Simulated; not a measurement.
# Bands of GaN along high-symmetry lines

A single layer of GaN with a hexagonal cell, flat, a = 3.207 Å in the plane. These bands were taken from a PBE calculation by the program (a plane-wave cutoff of 420 eV and 9 × 9 × 1 k-points). Dots are the computed points. Zero is the top of the valence band.

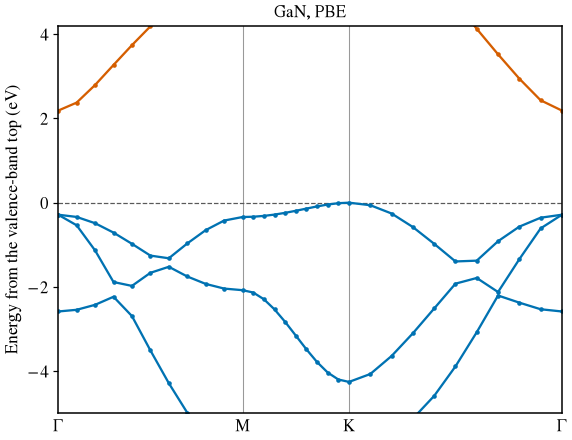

Along this path the valence-band top lies at K and the conduction-band bottom at Γ. That makes an indirect gap of 2.19 eV. Vertical transitions start at 2.47 eV, at Γ. PBE as a rule gives too small a gap, so the measured one is probably larger.

| point | highest filled (eV) | lowest empty (eV) | difference (eV) |
| --- | --- | --- | --- |
| Γ | −0.29 | 2.19 | 2.47 |
| M | −0.34 | 4.78 | 5.12 |
| K | 0.00 | 5.08 | 5.08 |

Some of these levels lie outside the frame of the plot.

Run time: 2.4 s on 4 threads of Arm Neoverse V1, shared host (SCF and bands, PBE, GaN, 2 atoms, k-mesh 9×9×1, cutoff 420 eV).
